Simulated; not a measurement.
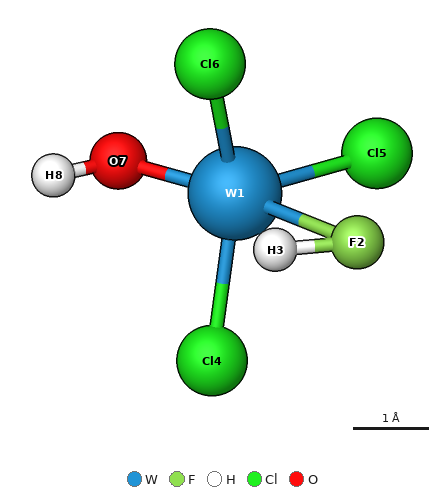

Fig. 1: The input geometry (ball-and-stick view, seen at a tilt; atoms are numbered from 1 in the order of the input). Sticks mark near contacts.

WH$_{2}$Cl$_{3}$OF: molecular dynamics (part 1 of 3)

System: WH$_{2}$Cl$_{3}$OF.
Method: RKS BLYP-D4/def2-SVP.

It belongs to a series of runs on one base structure; here: dynamics from the highest image of the converged band. Figures and captions count atoms from 1; the log counts them from 0 in places.

## Input
```yaml
crystal:
  periodic: [false, false, false]
  atoms:
    - { symbol: W, position_ang: [-0.114112, 0.096829, -0.247721] }
    - { symbol: F, position_ang: [0.345897, -0.089526, 1.985634] }
    - { symbol: H, position_ang: [1.121076, 0.008865, 1.168925] }
    - { symbol: Cl, position_ang: [0.495388, 2.314648, -0.001187] }
    - { symbol: Cl, position_ang: [-2.191969, -0.054043, 0.702479] }
    - { symbol: Cl, position_ang: [0.635205, -2.086514, -0.397151] }
    - { symbol: O, position_ang: [-0.172567, 0.264964, -2.136036] }
    - { symbol: H, position_ang: [0.678482, 0.337176, -2.632545] }
basis:
  gaussian: { orbitals: def2-SVP }
hamiltonian:
  xc: blyp
  dispersion: d4
md:
  timestep: 0.5
  n_steps: 200
  ensemble: nve
  temperature: 300.0
  initial_velocities: maxwell_boltzmann
  seed: 10963
```

Launch command:
```bash
dft run input.yaml --threads 4 --pin off --max-ram 5120MiB --backend cpu --events-out ev --progress --plain --runs-dir out
```

## Output
```
Engine: dft, aarch64-unknown-linux-gnu
Functional definition: BLYP
  parameter beta = 0.0042
  parameter a = 0.04918
  parameter b = 0.132
  parameter c = 0.2533
  parameter d = 0.349
  exchange = b88_x(beta = beta)
  correlation = lyp_c(a = a, b = b, c = c, d = d)
1299 factors; their error is unknown
mean field evaluation 1: about -44168.8666 eV, gradient 6.8e1 eV
mean field evaluation 2: about -43915.6542 eV, gradient 2.9e2 eV
mean field evaluation 4: about -44169.6022 eV, gradient 5.7e1 eV
mean field evaluation 8: about -44177.2786 eV, gradient 1.1e0 eV
mean field evaluation 16: about -44177.1934 eV, gradient 4.4e-3 eV
mean field evaluation 32: about -44176.3447 eV, gradient 4.1e0 eV
mean field -44177.19336298 eV, -1623.4819117122 hartree, gradient 2.9e-5 eV, S^2 0.000000; 2 other end points of the search recorded, 0 dependent functions left out
the calculation of the forces begins
reference -44177.19378825 eV, -1623.4819273409 hartree; 42, 42 occupied and 82, 82 virtual orbitals, 1299 factors
md step     0: t =     0.00 fs  T =   300.0 K  F+E_penalty+E_count = -44177.81667277 eV  E_kin = 0.232668 eV  conserved = -44177.58400477 eV  (76 SCF iters)
these checks for a lower state are left out or cut short: starts, cluster_reference, orbital_swaps, neighbouring_geometries, increment
1299 factors; their error is unknown
mean field -44177.19084999 eV, -1623.4818193616 hartree, gradient 1.7e-5 eV, S^2 0.000000; 0 other end points of the search recorded, 0 dependent functions left out
the calculation of the forces begins
reference -44177.19127526 eV, -1623.4818349902 hartree; 42, 42 occupied and 82, 82 virtual orbitals, 1299 factors
md step     1: t =     0.50 fs  T =   296.8 K  F+E_penalty+E_count = -44177.81411421 eV  E_kin = 0.230159 eV  conserved = -44177.58395474 eV  (36 SCF iters, 11 dispersion substeps)
[... from here on the SCF iterations and repeated set-up lines of each step are left out, up to the last step ...]
md step     2: t =     1.00 fs  T =   288.2 K  F+E_penalty+E_count = -44177.80734089 eV  E_kin = 0.223547 eV  conserved = -44177.58379359 eV  (36 SCF iters, 11 dispersion substeps)
md step     3: t =     1.50 fs  T =   277.6 K  F+E_penalty+E_count = -44177.79886811 eV  E_kin = 0.215279 eV  conserved = -44177.58358892 eV  (36 SCF iters, 11 dispersion substeps)
md step     4: t =     2.00 fs  T =   268.7 K  F+E_penalty+E_count = -44177.79182985 eV  E_kin = 0.208381 eV  conserved = -44177.58344911 eV  (36 SCF iters, 11 dispersion substeps)
md step     5: t =     2.50 fs  T =   264.2 K  F+E_penalty+E_count = -44177.78834828 eV  E_kin = 0.204895 eV  conserved = -44177.58345342 eV  (36 SCF iters, 11 dispersion substeps)
md step     6: t =     3.00 fs  T =   264.0 K  F+E_penalty+E_count = -44177.78835214 eV  E_kin = 0.204758 eV  conserved = -44177.58359462 eV  (37 SCF iters, 11 dispersion substeps)
md step     7: t =     3.50 fs  T =   265.5 K  F+E_penalty+E_count = -44177.78969794 eV  E_kin = 0.205916 eV  conserved = -44177.58378196 eV  (37 SCF iters, 11 dispersion substeps)
md step     8: t =     4.00 fs  T =   265.1 K  F+E_penalty+E_count = -44177.78951146 eV  E_kin = 0.205601 eV  conserved = -44177.58391045 eV  (37 SCF iters, 11 dispersion substeps)
md step     9: t =     4.50 fs  T =   260.3 K  F+E_penalty+E_count = -44177.78577491 eV  E_kin = 0.201851 eV  conserved = -44177.58392433 eV  (37 SCF iters, 11 dispersion substeps)
md step    10: t =     5.00 fs  T =   250.6 K  F+E_penalty+E_count = -44177.77820949 eV  E_kin = 0.194376 eV  conserved = -44177.58383329 eV  (36 SCF iters, 11 dispersion substeps)
md step    11: t =     5.50 fs  T =   237.9 K  F+E_penalty+E_count = -44177.76817469 eV  E_kin = 0.184487 eV  conserved = -44177.58368759 eV  (36 SCF iters, 11 dispersion substeps)
md step    12: t =     6.00 fs  T =   224.8 K  F+E_penalty+E_count = -44177.75791565 eV  E_kin = 0.174369 eV  conserved = -44177.58354617 eV  (37 SCF iters, 11 dispersion substeps)
md step    13: t =     6.50 fs  T =   214.3 K  F+E_penalty+E_count = -44177.74964564 eV  E_kin = 0.166190 eV  conserved = -44177.58345561 eV  (36 SCF iters, 11 dispersion substeps)
md step    14: t =     7.00 fs  T =   208.1 K  F+E_penalty+E_count = -44177.74480034 eV  E_kin = 0.161359 eV  conserved = -44177.58344096 eV  (37 SCF iters, 11 dispersion substeps)
md step    15: t =     7.50 fs  T =   206.4 K  F+E_penalty+E_count = -44177.74360977 eV  E_kin = 0.160101 eV  conserved = -44177.58350836 eV  (38 SCF iters, 11 dispersion substeps)
md step    16: t =     8.00 fs  T =   208.1 K  F+E_penalty+E_count = -44177.74500818 eV  E_kin = 0.161366 eV  conserved = -44177.58364196 eV  (38 SCF iters, 11 dispersion substeps)
md step    17: t =     8.50 fs  T =   210.3 K  F+E_penalty+E_count = -44177.74690421 eV  E_kin = 0.163101 eV  conserved = -44177.58380323 eV  (37 SCF iters, 11 dispersion substeps)
md step    18: t =     9.00 fs  T =   210.0 K  F+E_penalty+E_count = -44177.74681802 eV  E_kin = 0.162885 eV  conserved = -44177.58393291 eV  (38 SCF iters, 11 dispersion substeps)
md step    19: t =     9.50 fs  T =   204.8 K  F+E_penalty+E_count = -44177.74282432 eV  E_kin = 0.158859 eV  conserved = -44177.58396577 eV  (38 SCF iters, 11 dispersion substeps)
md step    20: t =    10.00 fs  T =   194.3 K  F+E_penalty+E_count = -44177.73454376 eV  E_kin = 0.150680 eV  conserved = -44177.58386420 eV  (38 SCF iters, 11 dispersion substeps)
md step    21: t =    10.50 fs  T =   180.5 K  F+E_penalty+E_count = -44177.72367133 eV  E_kin = 0.140016 eV  conserved = -44177.58365560 eV  (37 SCF iters, 11 dispersion substeps)
md step    22: t =    11.00 fs  T =   167.7 K  F+E_penalty+E_count = -44177.71349438 eV  E_kin = 0.130053 eV  conserved = -44177.58344091 eV  (38 SCF iters, 11 dispersion substeps)
md step    23: t =    11.50 fs  T =   159.9 K  F+E_penalty+E_count = -44177.70732663 eV  E_kin = 0.123983 eV  conserved = -44177.58334401 eV  (38 SCF iters, 11 dispersion substeps)
md step    24: t =    12.00 fs  T =   158.9 K  F+E_penalty+E_count = -44177.70665549 eV  E_kin = 0.123234 eV  conserved = -44177.58342194 eV  (38 SCF iters, 11 dispersion substeps)
md step    25: t =    12.50 fs  T =   163.3 K  F+E_penalty+E_count = -44177.71029228 eV  E_kin = 0.126672 eV  conserved = -44177.58362060 eV  (38 SCF iters, 11 dispersion substeps)
md step    26: t =    13.00 fs  T =   169.4 K  F+E_penalty+E_count = -44177.71517282 eV  E_kin = 0.131355 eV  conserved = -44177.58381830 eV  (38 SCF iters, 11 dispersion substeps)
md step    27: t =    13.50 fs  T =   173.1 K  F+E_penalty+E_count = -44177.71818302 eV  E_kin = 0.134269 eV  conserved = -44177.58391360 eV  (38 SCF iters, 11 dispersion substeps)
md step    28: t =    14.00 fs  T =   172.6 K  F+E_penalty+E_count = -44177.71772740 eV  E_kin = 0.133849 eV  conserved = -44177.58387834 eV  (38 SCF iters, 11 dispersion substeps)
md step    29: t =    14.50 fs  T =   168.2 K  F+E_penalty+E_count = -44177.71422155 eV  E_kin = 0.130471 eV  conserved = -44177.58375005 eV  (37 SCF iters, 11 dispersion substeps)
md step    30: t =    15.00 fs  T =   162.4 K  F+E_penalty+E_count = -44177.70956869 eV  E_kin = 0.125975 eV  conserved = -44177.58359388 eV  (37 SCF iters, 11 dispersion substeps)
md step    31: t =    15.50 fs  T =   158.2 K  F+E_penalty+E_count = -44177.70616776 eV  E_kin = 0.122699 eV  conserved = -44177.58346923 eV  (37 SCF iters, 11 dispersion substeps)
md step    32: t =    16.00 fs  T =   158.0 K  F+E_penalty+E_count = -44177.70596953 eV  E_kin = 0.122555 eV  conserved = -44177.58341438 eV  (37 SCF iters, 11 dispersion substeps)
md step    33: t =    16.50 fs  T =   163.0 K  F+E_penalty+E_count = -44177.70984677 eV  E_kin = 0.126403 eV  conserved = -44177.58344403 eV  (37 SCF iters, 11 dispersion substeps)
md step    34: t =    17.00 fs  T =   172.5 K  F+E_penalty+E_count = -44177.71734387 eV  E_kin = 0.133793 eV  conserved = -44177.58355079 eV  (37 SCF iters, 11 dispersion substeps)
md step    35: t =    17.50 fs  T =   184.5 K  F+E_penalty+E_count = -44177.72679379 eV  E_kin = 0.143088 eV  conserved = -44177.58370620 eV  (37 SCF iters, 11 dispersion substeps)
md step    36: t =    18.00 fs  T =   195.9 K  F+E_penalty+E_count = -44177.73578317 eV  E_kin = 0.151921 eV  conserved = -44177.58386235 eV  (37 SCF iters, 11 dispersion substeps)
md step    37: t =    18.50 fs  T =   203.7 K  F+E_penalty+E_count = -44177.74192515 eV  E_kin = 0.157966 eV  conserved = -44177.58395891 eV  (37 SCF iters, 11 dispersion substeps)
md step    38: t =    19.00 fs  T =   206.1 K  F+E_penalty+E_count = -44177.74379774 eV  E_kin = 0.159853 eV  conserved = -44177.58394481 eV  (37 SCF iters, 11 dispersion substeps)
md step    39: t =    19.50 fs  T =   203.6 K  F+E_penalty+E_count = -44177.74170854 eV  E_kin = 0.157899 eV  conserved = -44177.58380963 eV  (53 SCF iters, 11 dispersion substeps)
md step    40: t =    20.00 fs  T =   198.8 K  F+E_penalty+E_count = -44177.73780838 eV  E_kin = 0.154201 eV  conserved = -44177.58360773 eV  (37 SCF iters, 11 dispersion substeps)
md step    41: t =    20.50 fs  T =   195.7 K  F+E_penalty+E_count = -44177.73522980 eV  E_kin = 0.151787 eV  conserved = -44177.58344274 eV  (37 SCF iters, 11 dispersion substeps)
md step    42: t =    21.00 fs  T =   197.4 K  F+E_penalty+E_count = -44177.73651525 eV  E_kin = 0.153109 eV  conserved = -44177.58340649 eV  (37 SCF iters, 11 dispersion substeps)
md step    43: t =    21.50 fs  T =   204.7 K  F+E_penalty+E_count = -44177.74224915 eV  E_kin = 0.158735 eV  conserved = -44177.58351399 eV  (36 SCF iters, 11 dispersion substeps)
md step    44: t =    22.00 fs  T =   215.5 K  F+E_penalty+E_count = -44177.75082981 eV  E_kin = 0.167134 eV  conserved = -44177.58369557 eV  (36 SCF iters, 11 dispersion substeps)
md step    45: t =    22.50 fs  T =   226.5 K  F+E_penalty+E_count = -44177.75949578 eV  E_kin = 0.175643 eV  conserved = -44177.58385241 eV  (37 SCF iters, 11 dispersion substeps)
md step    46: t =    23.00 fs  T =   234.5 K  F+E_penalty+E_count = -44177.76581112 eV  E_kin = 0.181891 eV  conserved = -44177.58392020 eV  (37 SCF iters, 11 dispersion substeps)
md step    47: t =    23.50 fs  T =   238.2 K  F+E_penalty+E_count = -44177.76866750 eV  E_kin = 0.184774 eV  conserved = -44177.58389347 eV  (37 SCF iters, 11 dispersion substeps)
md step    48: t =    24.00 fs  T =   238.0 K  F+E_penalty+E_count = -44177.76842333 eV  E_kin = 0.184617 eV  conserved = -44177.58380625 eV  (36 SCF iters, 11 dispersion substeps)
md step    49: t =    24.50 fs  T =   235.6 K  F+E_penalty+E_count = -44177.76641417 eV  E_kin = 0.182711 eV  conserved = -44177.58370292 eV  (37 SCF iters, 11 dispersion substeps)
md step    50: t =    25.00 fs  T =   232.9 K  F+E_penalty+E_count = -44177.76426533 eV  E_kin = 0.180646 eV  conserved = -44177.58361967 eV  (37 SCF iters, 11 dispersion substeps)
md step    51: t =    25.50 fs  T =   231.7 K  F+E_penalty+E_count = -44177.76331113 eV  E_kin = 0.179734 eV  conserved = -44177.58357734 eV  (37 SCF iters, 11 dispersion substeps)
md step    52: t =    26.00 fs  T =   232.9 K  F+E_penalty+E_count = -44177.76423619 eV  E_kin = 0.180652 eV  conserved = -44177.58358450 eV  (36 SCF iters, 11 dispersion substeps)
md step    53: t =    26.50 fs  T =   236.3 K  F+E_penalty+E_count = -44177.76692741 eV  E_kin = 0.183289 eV  conserved = -44177.58363887 eV  (36 SCF iters, 11 dispersion substeps)
md step    54: t =    27.00 fs  T =   240.8 K  F+E_penalty+E_count = -44177.77051396 eV  E_kin = 0.186787 eV  conserved = -44177.58372695 eV  (35 SCF iters, 11 dispersion substeps)
md step    55: t =    27.50 fs  T =   244.7 K  F+E_penalty+E_count = -44177.77359374 eV  E_kin = 0.189771 eV  conserved = -44177.58382317 eV  (37 SCF iters, 11 dispersion substeps)
md step    56: t =    28.00 fs  T =   246.0 K  F+E_penalty+E_count = -44177.77465427 eV  E_kin = 0.190763 eV  conserved = -44177.58389126 eV  (37 SCF iters, 11 dispersion substeps)
md step    57: t =    28.50 fs  T =   243.4 K  F+E_penalty+E_count = -44177.77265000 eV  E_kin = 0.188756 eV  conserved = -44177.58389381 eV  (37 SCF iters, 11 dispersion substeps)
md step    58: t =    29.00 fs  T =   236.9 K  F+E_penalty+E_count = -44177.76757689 eV  E_kin = 0.183766 eV  conserved = -44177.58381133 eV  (37 SCF iters, 11 dispersion substeps)
md step    59: t =    29.50 fs  T =   228.3 K  F+E_penalty+E_count = -44177.76074709 eV  E_kin = 0.177084 eV  conserved = -44177.58366345 eV  (37 SCF iters, 11 dispersion substeps)
md step    60: t =    30.00 fs  T =   220.4 K  F+E_penalty+E_count = -44177.75445408 eV  E_kin = 0.170939 eV  conserved = -44177.58351516 eV  (36 SCF iters, 11 dispersion substeps)
md step    61: t =    30.50 fs  T =   216.0 K  F+E_penalty+E_count = -44177.75097480 eV  E_kin = 0.167527 eV  conserved = -44177.58344756 eV  (36 SCF iters, 11 dispersion substeps)
md step    62: t =    31.00 fs  T =   216.4 K  F+E_penalty+E_count = -44177.75135010 eV  E_kin = 0.167843 eV  conserved = -44177.58350664 eV  (37 SCF iters, 11 dispersion substeps)
md step    63: t =    31.50 fs  T =   220.5 K  F+E_penalty+E_count = -44177.75470407 eV  E_kin = 0.171037 eV  conserved = -44177.58366695 eV  (36 SCF iters, 11 dispersion substeps)
md step    64: t =    32.00 fs  T =   225.4 K  F+E_penalty+E_count = -44177.75862370 eV  E_kin = 0.174779 eV  conserved = -44177.58384480 eV  (37 SCF iters, 11 dispersion substeps)
md step    65: t =    32.50 fs  T =   227.5 K  F+E_penalty+E_count = -44177.76040893 eV  E_kin = 0.176459 eV  conserved = -44177.58394985 eV  (37 SCF iters, 11 dispersion substeps)
md step    66: t =    33.00 fs  T =   225.0 K  F+E_penalty+E_count = -44177.75843809 eV  E_kin = 0.174504 eV  conserved = -44177.58393433 eV  (37 SCF iters, 11 dispersion substeps)
md step    67: t =    33.50 fs  T =   218.0 K  F+E_penalty+E_count = -44177.75290868 eV  E_kin = 0.169097 eV  conserved = -44177.58381121 eV  (37 SCF iters, 11 dispersion substeps)
md step    68: t =    34.00 fs  T =   208.9 K  F+E_penalty+E_count = -44177.74566517 eV  E_kin = 0.162026 eV  conserved = -44177.58363950 eV  (53 SCF iters, 11 dispersion substeps)
md step    69: t =    34.50 fs  T =   200.9 K  F+E_penalty+E_count = -44177.73931505 eV  E_kin = 0.155823 eV  conserved = -44177.58349229 eV  (39 SCF iters, 11 dispersion substeps)
md step    70: t =    35.00 fs  T =   196.9 K  F+E_penalty+E_count = -44177.73611559 eV  E_kin = 0.152692 eV  conserved = -44177.58342319 eV  (39 SCF iters, 11 dispersion substeps)
md step    71: t =    35.50 fs  T =   198.2 K  F+E_penalty+E_count = -44177.73714519 eV  E_kin = 0.153699 eV  conserved = -44177.58344622 eV  (39 SCF iters, 11 dispersion substeps)
md step    72: t =    36.00 fs  T =   204.4 K  F+E_penalty+E_count = -44177.74206864 eV  E_kin = 0.158530 eV  conserved = -44177.58353833 eV  (38 SCF iters, 11 dispersion substeps)
md step    73: t =    36.50 fs  T =   213.8 K  F+E_penalty+E_count = -44177.74946915 eV  E_kin = 0.165810 eV  conserved = -44177.58365927 eV  (38 SCF iters, 11 dispersion substeps)
md step    74: t =    37.00 fs  T =   223.9 K  F+E_penalty+E_count = -44177.75745894 eV  E_kin = 0.173686 eV  conserved = -44177.58377283 eV  (39 SCF iters, 11 dispersion substeps)
md step    75: t =    37.50 fs  T =   232.6 K  F+E_penalty+E_count = -44177.76425407 eV  E_kin = 0.180399 eV  conserved = -44177.58385536 eV  (37 SCF iters, 11 dispersion substeps)
md step    76: t =    38.00 fs  T =   238.1 K  F+E_penalty+E_count = -44177.76857059 eV  E_kin = 0.184678 eV  conserved = -44177.58389234 eV  (39 SCF iters, 11 dispersion substeps)
md step    77: t =    38.50 fs  T =   239.8 K  F+E_penalty+E_count = -44177.76987595 eV  E_kin = 0.186004 eV  conserved = -44177.58387225 eV  (39 SCF iters, 11 dispersion substeps)
md step    78: t =    39.00 fs  T =   238.3 K  F+E_penalty+E_count = -44177.76856780 eV  E_kin = 0.184778 eV  conserved = -44177.58378936 eV  (39 SCF iters, 11 dispersion substeps)
md step    79: t =    39.50 fs  T =   235.2 K  F+E_penalty+E_count = -44177.76603240 eV  E_kin = 0.182376 eV  conserved = -44177.58365600 eV  (38 SCF iters, 11 dispersion substeps)
md step    80: t =    40.00 fs  T =   233.2 K  F+E_penalty+E_count = -44177.76439914 eV  E_kin = 0.180882 eV  conserved = -44177.58351695 eV  (38 SCF iters, 11 dispersion substeps)
md step    81: t =    40.50 fs  T =   235.2 K  F+E_penalty+E_count = -44177.76582208 eV  E_kin = 0.182380 eV  conserved = -44177.58344163 eV  (37 SCF iters, 11 dispersion substeps)
md step    82: t =    41.00 fs  T =   242.3 K  F+E_penalty+E_count = -44177.77142543 eV  E_kin = 0.187937 eV  conserved = -44177.58348821 eV  (38 SCF iters, 11 dispersion substeps)
md step    83: t =    41.50 fs  T =   253.7 K  F+E_penalty+E_count = -44177.78045571 eV  E_kin = 0.196797 eV  conserved = -44177.58365879 eV  (37 SCF iters, 11 dispersion substeps)
md step    84: t =    42.00 fs  T =   266.1 K  F+E_penalty+E_count = -44177.79029302 eV  E_kin = 0.206410 eV  conserved = -44177.58388277 eV  (37 SCF iters, 11 dispersion substeps)
md step    85: t =    42.50 fs  T =   275.3 K  F+E_penalty+E_count = -44177.79753487 eV  E_kin = 0.213483 eV  conserved = -44177.58405148 eV  (39 SCF iters, 11 dispersion substeps)
md step    86: t =    43.00 fs  T =   277.9 K  F+E_penalty+E_count = -44177.79963650 eV  E_kin = 0.215556 eV  conserved = -44177.58408060 eV  (39 SCF iters, 11 dispersion substeps)
md step    87: t =    43.50 fs  T =   273.6 K  F+E_penalty+E_count = -44177.79617642 eV  E_kin = 0.212217 eV  conserved = -44177.58395942 eV  (39 SCF iters, 11 dispersion substeps)
md step    88: t =    44.00 fs  T =   264.7 K  F+E_penalty+E_count = -44177.78901307 eV  E_kin = 0.205256 eV  conserved = -44177.58375684 eV  (39 SCF iters, 11 dispersion substeps)
md step    89: t =    44.50 fs  T =   254.9 K  F+E_penalty+E_count = -44177.78125300 eV  E_kin = 0.197675 eV  conserved = -44177.58357776 eV  (39 SCF iters, 11 dispersion substeps)
md step    90: t =    45.00 fs  T =   247.8 K  F+E_penalty+E_count = -44177.77566798 eV  E_kin = 0.192168 eV  conserved = -44177.58349984 eV  (39 SCF iters, 11 dispersion substeps)
md step    91: t =    45.50 fs  T =   245.0 K  F+E_penalty+E_count = -44177.77350732 eV  E_kin = 0.189974 eV  conserved = -44177.58353311 eV  (39 SCF iters, 11 dispersion substeps)
md step    92: t =    46.00 fs  T =   245.9 K  F+E_penalty+E_count = -44177.77431266 eV  E_kin = 0.190682 eV  conserved = -44177.58363060 eV  (39 SCF iters, 11 dispersion substeps)
md step    93: t =    46.50 fs  T =   248.7 K  F+E_penalty+E_count = -44177.77659537 eV  E_kin = 0.192862 eV  conserved = -44177.58373362 eV  (39 SCF iters, 11 dispersion substeps)
md step    94: t =    47.00 fs  T =   251.3 K  F+E_penalty+E_count = -44177.77872295 eV  E_kin = 0.194914 eV  conserved = -44177.58380942 eV  (39 SCF iters, 11 dispersion substeps)
md step    95: t =    47.50 fs  T =   252.2 K  F+E_penalty+E_count = -44177.77945536 eV  E_kin = 0.195600 eV  conserved = -44177.58385501 eV  (38 SCF iters, 11 dispersion substeps)
md step    96: t =    48.00 fs  T =   250.4 K  F+E_penalty+E_count = -44177.77804448 eV  E_kin = 0.194167 eV  conserved = -44177.58387744 eV  (62 SCF iters, 11 dispersion substeps)
md step    97: t =    48.50 fs  T =   245.4 K  F+E_penalty+E_count = -44177.77416844 eV  E_kin = 0.190295 eV  conserved = -44177.58387328 eV  (39 SCF iters, 11 dispersion substeps)
md step    98: t =    49.00 fs  T =   237.5 K  F+E_penalty+E_count = -44177.76799046 eV  E_kin = 0.184164 eV  conserved = -44177.58382612 eV  (38 SCF iters, 11 dispersion substeps)
md step    99: t =    49.50 fs  T =   227.8 K  F+E_penalty+E_count = -44177.76036845 eV  E_kin = 0.176641 eV  conserved = -44177.58372763 eV  (38 SCF iters, 11 dispersion substeps)
md step   100: t =    50.00 fs  T =   218.3 K  F+E_penalty+E_count = -44177.75291904 eV  E_kin = 0.169313 eV  conserved = -44177.58360577 eV  (38 SCF iters, 11 dispersion substeps)
md step   101: t =    50.50 fs  T =   211.5 K  F+E_penalty+E_count = -44177.74755075 eV  E_kin = 0.164023 eV  conserved = -44177.58352776 eV  (39 SCF iters, 11 dispersion substeps)
```

The BLYP-D4/def2-SVP dynamics run behind this (8 atoms in its input) took 5.6 min of wall time on 4 threads of Arm Neoverse V2, with a peak memory of 0.19 GiB. The host was shared, and the program was a development build.
